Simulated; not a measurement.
# Simulated STM of Ir(311)

What would an STM show on Ir(311) at several biases?

Main program and level: unnamed code; plane-wave DFT, PBE, built-in PAW, in the first sound run; inputs show where later runs differ.

**1. The structure**

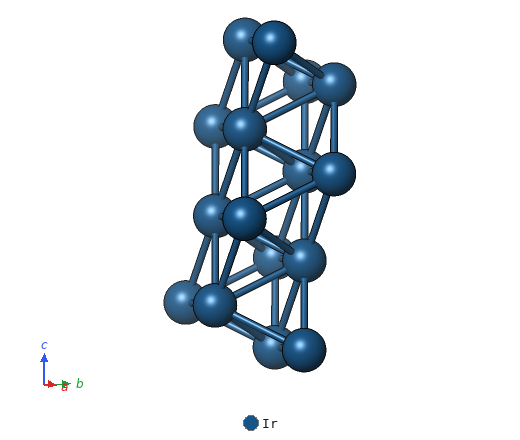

The starting structure, seen from the side, with the c axis up (iridium blue). 2×1×1 cells are drawn.

The cell holds 8 atoms: 8 Ir. Its edges and angles: a = 2.715 Å, b = 4.703 Å, c = 25.105 Å, α = 90.0°, β = 90.0°, γ = 106.8°. Vacuum lies along c.

**2. Relaxing the slab**

The structure is relaxed first, because levels and dipoles at a surface follow the positions of the outer atoms.

File input.yaml:

```yaml
crystal:
  lattice:
    - [2.71529004, 0.0, 0.0]
    - [-1.35764502, 4.50279913, 0.0]
    - [0.0, 0.0, 25.1046249423]
  atoms:
    - { symbol: Ir, position: [0.81818182, 0.63636364, 0.3385830308] }
    - { symbol: Ir, position: [0.09090909, 0.18181818, 0.3847021649] }
    - { symbol: Ir, position: [0.36363636, 0.72727273, 0.4308212989] }
    - { symbol: Ir, position: [0.63636364, 0.27272727, 0.476940433] }
    - { symbol: Ir, position: [0.90909091, 0.81818182, 0.523059567] }
    - { symbol: Ir, position: [0.18181818, 0.36363636, 0.5691787011] }
    - { symbol: Ir, position: [0.45454545, 0.90909091, 0.6152978351] }
    - { symbol: Ir, position: [0.72727273, 0.45454545, 0.6614169692] }
kpoints:
  mp_grid: { grid: [11, 6, 1] }
hamiltonian:
  xc: pbe
scf:
  occupations: { method: fermi_dirac, width: 0.1 }
  convergence: { dr2_threshold: 1.0e-08 }
efield:
  axis: 3
  dipole_correction: true
  ramp_position: 0.97
  ramp_width: 0.06
relax:
  f_tol: 0.015
  max_steps: 90
  constraints: [{ sites: [0, 1] }]
output:
  write_potential: true
  write_density: true
  volumetric_format: npy
```

The run is started by

```sh
$ dft run input.yaml --threads 4 --pin off --max-ram 6144MiB --backend cpu --events-out ev --progress --plain --runs-dir out
```

Numbers of over 12 decimals in the logs are rounded to 6 here.

What it wrote:

```text
Warning: crystal.symmetry: narrowed to the stabiliser of the k-point mesh — unitary ops 2 → 1; excluded 1 operation that carries a point of the 11×6×1 mesh (shift [0, 0, 0]) off the mesh (the run samples exactly the mesh kpoints.mp_grid names, as under crystal.symmetry.detect: false, and its converged state has the mesh's symmetry, not the crystal's; ε∞, the Born charges and the force constants of a linear response (`dielectric:` by the response, `phonons.method: dfpt`) are averaged over those of the crystal's operations that the state keeps within a tolerance, where `mesh_tensors`, `unaveraged_element` or `gamma_mean_max_change_ev_ang2` stands beside them; [rest of the remark cut]
Engine: dft, aarch64-unknown-linux-gnu
Pseudopotentials: kind: paw
Pseudopotential: Ir, paw, valence charge 17, recommended cutoff 420 eV (normal), Ir.paw
Functional definition: PBE
  parameter kappa = 0.804
  parameter beta = 0.066725
  exchange = pbe_x(kappa = kappa, mu = beta*pi^2/3)
  correlation = pbe_c(beta = beta)
Crystal: 8 atoms, lattice volume = 306.939 Å³
Basis set: ecut = 420 eV, 6049 PW (Γ), exchange–correlation on 40×64×360 points (8 copies of the dense FFT grid, shifted against one another)
Bands: 82, of which v1, the nominal top of the filled ones, is band 68 counted from 1 (67 counted from 0)
Symmetry: 1 space group operations
k-points: 34 of 66 (time reversal used)
Non-local potential: Ir, projectors of the file, l = 0: 3, l = 1: 2, l = 2: 2, l = 3: 1
PAW form: soft (Blöchl's): semilocal exchange-correlation on the pseudo side does not see the compensation charge
PAW one-centre angular grid: Ir, 590 points (default); XC on 64 Gauss nodes
Initial density: superposition of atomic densities (neutral atoms: chi_scale 0, normalization atom), corrected by the library's trained network
Initial wavefunctions: pseudopotential atomic-orbital guess
Functional: x = pbe(κ = 0.804, μ = 0.219515), c = pbe(β = 0.066725)
SCF iter   1: F=—  HF=-95478.065848 eV  |F-HF|=—  |Δ(HF+E_count)|=         —  Δρ=9.61e-3  dr2=2.65e0  ethr=1.77e-3  p=-0.000 e·Å  D=-4.44e-16 V/Å  ΔV_dip=0.00 eV  dr2_dipole=7.62e-7  V_vac-E_F(+/−)=4.91/4.91 eV  ⟨swp⟩=7.5  Hψ=11649  notcnv=0  defer=18
efield: sawtooth ramp at fractional position 0.9700 (set: `efield.ramp_position`, or a place that a band, a saddle search or an elastic batch's reference lends), width 0.0600; the density the first Hamiltonian is built on has a dipole p = -0.000 e·Å; the dipole correction subtracts the counter field D = -4.44e-16 V/Å, which shifts the + side's vacuum level by +0.00 eV against the − side's; the planar-averaged density in the ramp window peaks in size at 1.5e-5 e/Å³
preconditioner: auto → LDOS  [metal: Δε(μ)=0.017 eV  Ē_g=6.019 eV  σ=0.100 eV  W_gap=0.04  n_scr=48 (ndim 8)  ℏωp=18.0 eV  f_vac=0.562  D(μ)=9.45/eV (n_scr^D=48)  β→1.0]
SCF iter   2: F=—  HF=-95478.011043 eV  |F-HF|=—  |Δ(HF+E_count)|=   5.48e-2  Δρ=2.23e-3  dr2=2.23e-2  ethr=1.77e-3  p=0.000 e·Å  D=7.39e-6 V/Å  ΔV_dip=-0.00 eV  dr2_dipole=3.69e-7  V_vac-E_F(+/−)=5.16/5.16 eV  ⟨swp⟩=2.0  Hψ=3315  notcnv=0  defer=30
SCF iter   3: F=—  HF=-95478.011420 eV  |F-HF|=—  |Δ(HF+E_count)|=   3.78e-4  Δρ=1.37e-3  dr2=1.83e-2  ethr=1.64e-5  p=-0.000 e·Å  D=-4.68e-6 V/Å  ΔV_dip=0.00 eV  dr2_dipole=9.35e-10  V_vac-E_F(+/−)=5.17/5.17 eV  ⟨swp⟩=3.0  Hψ=5852  notcnv=0  defer=35
SCF iter   4: F=—  HF=-95478.007393 eV  |F-HF|=—  |Δ(HF+E_count)|=   4.03e-3  Δρ=2.65e-4  dr2=5.76e-4  ethr=1.34e-5  p=-0.000 e·Å  D=-5.76e-6 V/Å  ΔV_dip=0.00 eV  dr2_dipole=2.87e-8  V_vac-E_F(+/−)=5.19/5.19 eV  ⟨swp⟩=2.0  Hψ=4073  notcnv=0  defer=35
SCF iter   5: F=—  HF=-95478.007361 eV  |F-HF|=—  |Δ(HF+E_count)|=   3.24e-5  Δρ=1.22e-4  dr2=1.30e-4  ethr=4.24e-7  p=0.000 e·Å  D=2.13e-6 V/Å  ΔV_dip=-0.00 eV  dr2_dipole=3.35e-9  V_vac-E_F(+/−)=5.21/5.21 eV  ⟨swp⟩=3.0  Hψ=5218  notcnv=0  defer=35
SCF iter   6: F=—  HF=-95478.007350 eV  |F-HF|=—  |Δ(HF+E_count)|=   1.05e-5  Δρ=5.73e-5  dr2=3.04e-5  ethr=9.56e-8  p=-0.000 e·Å  D=-7.99e-7 V/Å  ΔV_dip=0.00 eV  dr2_dipole=5.07e-10  V_vac-E_F(+/−)=5.22/5.22 eV  ⟨swp⟩=2.1  Hψ=4067  notcnv=0  defer=35
SCF iter   7: F=—  HF=-95478.007351 eV  |F-HF|=—  |Δ(HF+E_count)|=   8.41e-7  Δρ=2.43e-5  dr2=3.41e-6  ethr=2.24e-8  p=-0.000 e·Å  D=-9.07e-8 V/Å  ΔV_dip=0.00 eV  dr2_dipole=3.74e-11  V_vac-E_F(+/−)=5.22/5.22 eV  ⟨swp⟩=2.6  Hψ=4325  notcnv=0  defer=35
SCF iter   8: F=—  HF=-95478.007526 eV  |F-HF|=—  |Δ(HF+E_count)|=   1.75e-4  Δρ=8.64e-6  dr2=5.02e-7  ethr=2.51e-9  p=0.000 e·Å  D=4.03e-7 V/Å  ΔV_dip=-0.00 eV  dr2_dipole=9.47e-11  V_vac-E_F(+/−)=5.22/5.22 eV  ⟨swp⟩=2.9  Hψ=4944  notcnv=0  defer=34
SCF iter   9: F=—  HF=-95478.007526 eV  |F-HF|=—  |Δ(HF+E_count)|=   3.07e-7  Δρ=2.77e-6  dr2=3.62e-8  ethr=3.69e-10  p=-0.000 e·Å  D=-1.14e-7 V/Å  ΔV_dip=0.00 eV  dr2_dipole=6.75e-12  V_vac-E_F(+/−)=5.22/5.22 eV  ⟨swp⟩=2.1  Hψ=4086  notcnv=0  defer=34
SCF iter  10: F=-95478.007526 eV  HF=-95478.007526 eV  |F-HF|=1.83e-8  |Δ(HF+E_count)|=   4.06e-8  Δρ=8.00e-7  dr2=3.64e-9  ethr=7.35e-12  p=0.000 e·Å  D=6.59e-8 V/Å  ΔV_dip=-0.00 eV  dr2_dipole=2.39e-12  V_vac-E_F(+/−)=5.22/5.22 eV  ⟨swp⟩=10.6  Hψ=20462  notcnv=0
SCF 1 converged in 10 iterations: F = -95478.007526 eV  dr2 = 3.64e-9
  greatest PAW one-centre occupation: 1.000 electrons in one spin orbital (limit 2), on the Ir atom at site 3 (counted from 0), in its partial waves of l = 0
relax step   1: F+E_penalty+E_count = -95478.00752629 eV  Δ(F+E_penalty+E_count) = +0.000e0 eV  max|allowed force component| = 1.090e0 eV/Å  Δτ_max = 0.0000 Å  (10 SCF iters, accepted)
Initial density: handed on by an earlier stage of this run
Initial wavefunctions: those handed on with the density
iter 1 solved again at ethr=1.45e-3 eV; its pass at ethr=3.10e-3 eV (dr2=1.97e0 eV) is discarded
SCF iter   1: F=—  HF=-95478.135402 eV  |F-HF|=—  |Δ(HF+E_count)|=         —  Δρ=1.21e-2  dr2=1.50e0  ethr=1.45e-3  p=0.000 e·Å  D=2.69e-7 V/Å  ΔV_dip=-0.00 eV  dr2_dipole=3.61e-1  V_vac-E_F(+/−)=5.20/5.20 eV  ⟨swp⟩=1.5  Hψ=9597  notcnv=0  defer=35
efield: sawtooth ramp at fractional position 0.9700 (set: `efield.ramp_position`, or a place that a band, a saddle search or an elastic batch's reference lends), width 0.0600; the density the first Hamiltonian is built on has a dipole p = 0.000 e·Å; the dipole correction subtracts the counter field D = 2.69e-7 V/Å, which shifts the + side's vacuum level by -0.00 eV against the − side's; the planar-averaged density in the ramp window peaks in size at 5.0e-6 e/Å³
[...]
SCF iter   6: F=—  HF=-95478.132136 eV  |F-HF|=—  |Δ(HF+E_count)|=   5.38e-6  Δρ=2.16e-5  dr2=1.37e-6  ethr=1.96e-8  p=-0.008 e·Å  D=-4.42e-3 V/Å  ΔV_dip=0.11 eV  dr2_dipole=3.50e-8  V_vac-E_F(+/−)=5.27/5.16 eV  ⟨swp⟩=2.0  Hψ=4892  notcnv=0  defer=36
SCF iter   7: F=—  HF=-95478.132313 eV  |F-HF|=—  |Δ(HF+E_count)|=   1.77e-4  Δρ=6.88e-6  dr2=2.94e-7  ethr=1.00e-9  p=-0.007 e·Å  D=-4.38e-3 V/Å  ΔV_dip=0.11 eV  dr2_dipole=1.09e-8  V_vac-E_F(+/−)=5.27/5.16 eV  ⟨swp⟩=3.0  Hψ=6186  notcnv=0  defer=36
SCF iter   8: F=—  HF=-95478.132313 eV  |F-HF|=—  |Δ(HF+E_count)|=   1.00e-7  Δρ=3.51e-6  dr2=7.24e-8  ethr=2.17e-10  p=-0.007 e·Å  D=-4.35e-3 V/Å  ΔV_dip=0.11 eV  dr2_dipole=6.46e-10  V_vac-E_F(+/−)=5.27/5.16 eV  ⟨swp⟩=2.4  Hψ=4530  notcnv=0  defer=36
SCF iter   9: F=-95478.132313 eV  HF=-95478.132313 eV  |F-HF|=1.11e-8  |Δ(HF+E_count)|=   2.06e-8  Δρ=1.04e-6  dr2=9.65e-9  ethr=7.35e-12  p=-0.007 e·Å  D=-4.34e-3 V/Å  ΔV_dip=0.11 eV  dr2_dipole=4.37e-12  V_vac-E_F(+/−)=5.27/5.16 eV  ⟨swp⟩=8.5  Hψ=22466  notcnv=0
SCF 3 converged in 9 iterations: F = -95478.132313 eV  dr2 = 9.65e-9
  greatest PAW one-centre occupation: 1.000 electrons in one spin orbital (limit 2), on the Ir atom at site 2 (counted from 0), in its partial waves of l = 0
relax step   3: F+E_penalty+E_count = -95478.13231298 eV  Δ(F+E_penalty+E_count) = -7.505e-2 eV  max|allowed force component| = 3.154e-1 eV/Å  Δτ_max = 0.0743 Å  (9 SCF iters, accepted)
[...]
relax step   4: F+E_penalty+E_count = -95478.12632994 eV  Δ(F+E_penalty+E_count) = +5.983e-3 eV  max|allowed force component| = 1.829e-1 eV/Å  Δτ_max = 0.0849 Å  (9 SCF iters, rejected (line search))
[...]
relax step   5: F+E_penalty+E_count = -95478.13701480 eV  Δ(F+E_penalty+E_count) = -4.702e-3 eV  max|allowed force component| = 3.144e-2 eV/Å  Δτ_max = 0.0227 Å  (9 SCF iters, accepted)
SCF iter   1: F=—  HF=-95478.137030 eV  |F-HF|=—  |Δ(HF+E_count)|=         —  Δρ=2.62e-4  dr2=5.56e-4  ethr=1.15e-6  p=-0.009 e·Å  D=-5.41e-3 V/Å  ΔV_dip=0.14 eV  dr2_dipole=2.16e-4  V_vac-E_F(+/−)=5.29/5.16 eV  ⟨swp⟩=2.9  Hψ=5398  notcnv=0  defer=36
efield: sawtooth ramp at fractional position 0.9700 (set: `efield.ramp_position`, or a place that a band, a saddle search or an elastic batch's reference lends), width 0.0600; the density the first Hamiltonian is built on has a dipole p = -0.009 e·Å; the dipole correction subtracts the counter field D = -5.41e-3 V/Å, which shifts the + side's vacuum level by +0.14 eV against the − side's; the planar-averaged density in the ramp window peaks in size at 4.0e-6 e/Å³
preconditioner: auto → LDOS  [metal: Δε(μ)=0.003 eV  Ē_g=6.114 eV  σ=0.100 eV  W_gap=0.01  n_scr=48 (ndim 8)  ℏωp=18.0 eV  f_vac=0.564  D(μ)=9.64/eV (n_scr^D=48)  β→1.0]
SCF iter   2: F=—  HF=-95478.137000 eV  |F-HF|=—  |Δ(HF+E_count)|=   2.96e-5  Δρ=1.08e-4  dr2=7.26e-5  ethr=4.09e-7  p=-0.010 e·Å  D=-5.62e-3 V/Å  ΔV_dip=0.14 eV  dr2_dipole=2.55e-9  V_vac-E_F(+/−)=5.30/5.16 eV  ⟨swp⟩=2.0  Hψ=4434  notcnv=0  defer=36
SCF iter   3: F=—  HF=-95478.137000 eV  |F-HF|=—  |Δ(HF+E_count)|=   1.07e-7  Δρ=6.39e-5  dr2=3.56e-5  ethr=5.34e-8  p=-0.009 e·Å  D=-5.53e-3 V/Å  ΔV_dip=0.14 eV  dr2_dipole=2.56e-7  V_vac-E_F(+/−)=5.30/5.16 eV  ⟨swp⟩=3.2  Hψ=6132  notcnv=0  defer=36
SCF iter   4: F=—  HF=-95478.136986 eV  |F-HF|=—  |Δ(HF+E_count)|=   1.36e-5  Δρ=9.25e-6  dr2=5.62e-7  ethr=2.62e-8  p=-0.009 e·Å  D=-5.56e-3 V/Å  ΔV_dip=0.14 eV  dr2_dipole=2.64e-8  V_vac-E_F(+/−)=5.30/5.16 eV  ⟨swp⟩=2.1  Hψ=4083  notcnv=0  defer=36
SCF iter   5: F=—  HF=-95478.137166 eV  |F-HF|=—  |Δ(HF+E_count)|=   1.80e-4  Δρ=3.83e-6  dr2=7.57e-8  ethr=4.13e-10  p=-0.009 e·Å  D=-5.57e-3 V/Å  ΔV_dip=0.14 eV  dr2_dipole=1.71e-11  V_vac-E_F(+/−)=5.30/5.16 eV  ⟨swp⟩=2.9  Hψ=5780  notcnv=0  defer=36
SCF iter   6: F=—  HF=-95478.137166 eV  |F-HF|=—  |Δ(HF+E_count)|=   1.42e-7  Δρ=1.38e-6  dr2=1.39e-8  ethr=5.56e-11  p=-0.009 e·Å  D=-5.57e-3 V/Å  ΔV_dip=0.14 eV  dr2_dipole=3.64e-10  V_vac-E_F(+/−)=5.30/5.16 eV  ⟨swp⟩=2.3  Hψ=4313  notcnv=0  defer=36
SCF iter   7: F=-95478.137166 eV  HF=-95478.137166 eV  |F-HF|=4.23e-9  |Δ(HF+E_count)|=   3.22e-8  Δρ=4.64e-7  dr2=1.85e-9  ethr=7.35e-12  p=-0.009 e·Å  D=-5.57e-3 V/Å  ΔV_dip=0.14 eV  dr2_dipole=1.80e-10  V_vac-E_F(+/−)=5.30/5.16 eV  ⟨swp⟩=10.0  Hψ=19528  notcnv=0
SCF 6 converged in 7 iterations: F = -95478.137166 eV  dr2 = 1.85e-9
relax step   6: F+E_penalty+E_count = -95478.13716625 eV  Δ(F+E_penalty+E_count) = -1.514e-4 eV  max|allowed force component| = 7.866e-3 eV/Å  Δτ_max = 0.0057 Å  (7 SCF iters, accepted)
NSCF: frozen V_eff on 34 k-points
the band table was solved once a step of the walk had ended and its energy, with any forces and stress, was formed, with the checks that follow a solve (14109 applications of the Hamiltonian). They found nothing against the state; the energy, forces and stress were not computed again (output.eigenvalues in the input reference)
SCF converged after 7 iterations
Free energy (F): -95478.137166 eV
Harris-Foulkes:  -95478.137166 eV  (|F-HF|=4.23e-9)
Internal energy: -95477.817103 eV  (E = F + TS)
E sigma→0 (E₀):  -95477.977135 eV
Entropy (-TS):   -0.320063 eV (-40.008 meV/atom)
Fermi energy:    6.164667 eV
Dipole field:    D = -0.005559 V/Å  (p = -0.009429 e·Å, saw-weighted, corrected)
Work function:   Φ+ = 5.2961 eV   Φ− = 5.1565 eV
Levels:          The Fermi level and band energies are counted from a zero that moves with the ramp; work functions are not
--- Per-component energies (eV) ---
  E_band       = -3274.271396
  E_kinetic    = 4974.131275
  E_local      = -237141.882650  (includes V_loc(G=0)·N_el)
  E_nonlocal   = 584.831574
  E_hartree    = 116277.751119
  E_xc         = -2136.634361
  E_vxc        = -2390.911041  (∫ρ·V_xc dr)
  E_paw        = -73787.788753  (= ΣΔE_a)
  E_vpaw       = -1855.933097  (= ΣTr[D̂ρ^β])
  E_aug_tail   = 0.000464  (compensation charges beyond the density's cutoff)
  E_efield     = 0.000026  (sawtooth field / dipole correction)
  E_vefield    = -0.005080  (∫n·V_field dr)
  E_ewald      = 95751.774204
  E_smearing   = -0.320063  (= −TS)
  E_closure    = 0.000000  (closes the sum)
  Σ components = -95478.137166   (vs F -95478.137166, Δ=0.00e0)
--- Forces (eV/Å), atoms counted from 1 ---
  atom   1  Ir     0.00121081    -0.27653559     0.88904078
  atom   2  Ir    -0.00095567     0.27442832    -0.89111998
  atom   3  Ir    -0.00013850     0.00101678     0.00413081
  atom   4  Ir    -0.00001242     0.00110631     0.00312030
  atom   5  Ir     0.00052090    -0.00144729    -0.00364557
  atom   6  Ir     0.00099802     0.00454060     0.00042649
  atom   7  Ir     0.00037031     0.00475915     0.00014397
  atom   8  Ir    -0.00199386    -0.00786632    -0.00210891
  max |Σ_I F_I| component: 1.21e-5 eV/Å
--- Band table (eV; the first three rows and the last of 34) ---
  k-point 0: bands = [... 64 lower, 4.9850, 5.1899, 5.2964, 5.7266, 5.9130, 6.1888, 6.4270, 6.4987, ... 10 higher]
  k-point 1: bands = [... 64 lower, 5.0580, 5.2728, 5.4277, 5.7034, 5.8741, 6.2131, 6.2466, 6.4899, ... 10 higher]
  k-point 2: bands = [... 64 lower, 5.3511, 5.5478, 5.6852, 5.8332, 6.0190, 6.1621, 6.1639, 6.5776, ... 10 higher]
  k-point 33: bands = [... 64 lower, 6.1172, 6.2418, 6.6090, 6.6367, 6.9977, 7.1156, 7.4114, 7.6055, ... 10 higher]
--- Relaxed structure (6 steps of the walk, 5 accepted, 0 SCFs on fresh bases) ---
  F+E_penalty+E_count = -95478.13716625 eV   max|allowed force component| = 7.866e-3 eV/Å
  atoms:
    - { symbol: Ir, position: [0.81818182, 0.63636364, 0.338583] }
    - { symbol: Ir, position: [0.09090909, 0.18181818, 0.3847021649] }
    - { symbol: Ir, position: [0.364754, 0.729497, 0.429284] }
    - { symbol: Ir, position: [0.637581, 0.273889, 0.477401] }
    - { symbol: Ir, position: [0.909551, 0.818373, 0.522658] }
    - { symbol: Ir, position: [0.179341, 0.357842, 0.568248] }
    - { symbol: Ir, position: [0.458734, 0.915439, 0.620315] }
    - { symbol: Ir, position: [0.732759, 0.464326, 0.656645] }
```

The job ended after 1.9 min (4 threads of Arm Neoverse V2, shared host; peak memory 1.2 GiB; 7.6 min of CPU time).

The steps of the relaxation:

| step | energy less that of the first step (eV) | largest force component (eV/Å) |
| --- | --- | --- |
| 1 | 0.0000 | 1.0902 |
| 2 | -0.0497 | 1.3397 |
| 3 | -0.1248 | 0.3154 |
| 4 | -0.1188 | 0.1829 |
| 5 | -0.1295 | 0.0314 |
| 6 | -0.1296 | 0.0079 |

Relaxation step 4 was tried and not accepted.

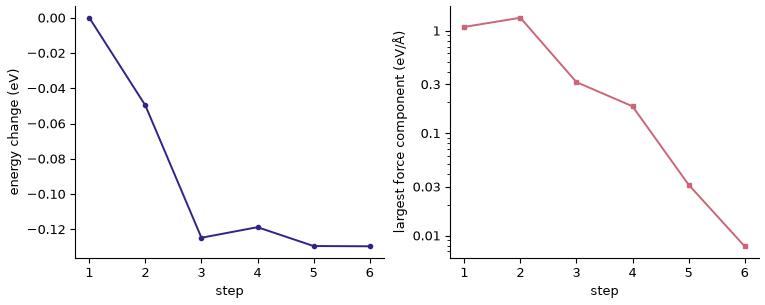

Energy and largest force along the relaxation.

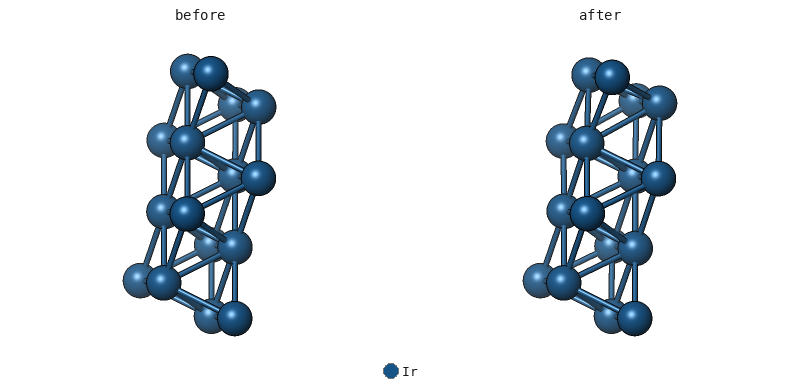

The structure before and after the relaxation, drawn at the same scale.

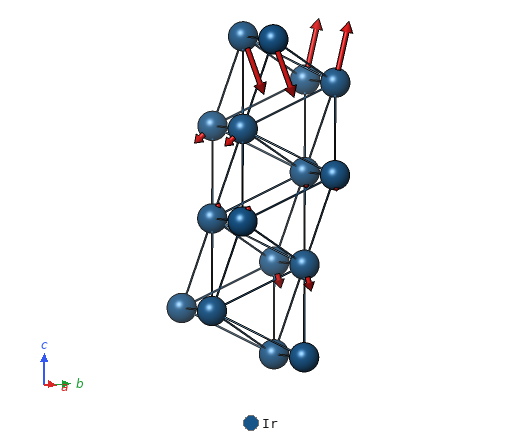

Displacements in the relaxation, exaggerated; the longest in the cell stands for 0.13 Å. 2×1×1 cells are drawn.

The atoms that moved most (Å):

| atom | dx | dy | dz | length |
| --- | --- | --- | --- | --- |
| Ir7 | 0.003 | 0.029 | 0.126 | 0.129 |
| Ir8 | 0.002 | 0.044 | -0.120 | 0.128 |
| Ir3 | 0.000 | 0.010 | -0.039 | 0.040 |
| Ir6 | 0.001 | -0.026 | -0.023 | 0.035 |
| Ir4 | 0.002 | 0.005 | 0.012 | 0.013 |
| Ir5 | 0.001 | 0.001 | -0.010 | 0.010 |

This step gave:

```
energy at zero smearing        : -95477.9771 eV
work function, upper face      : 5.296 eV
work function, lower face      : 5.157 eV
dipole along the normal        : -0.009429 e·Å
step between the vacuum levels : 0.1396 eV
```

The relaxation took 6 steps and lowered the energy by 0.13 eV; the largest force on the free atoms ends at 0.0079 eV/Å.

The work function of the upper face is 5.30 eV.

(Part 1 of 3 ends here.)

[Logs are printed without paths, hosts, clocks, repeated set-up lines and the standing remarks that a program may print on its own settings, such as how far it seeks lower states.]

[Hosts, paths, dates, database ids (printed as entryN), source tags and the programs' standing remarks are cut or masked in the printed files.]
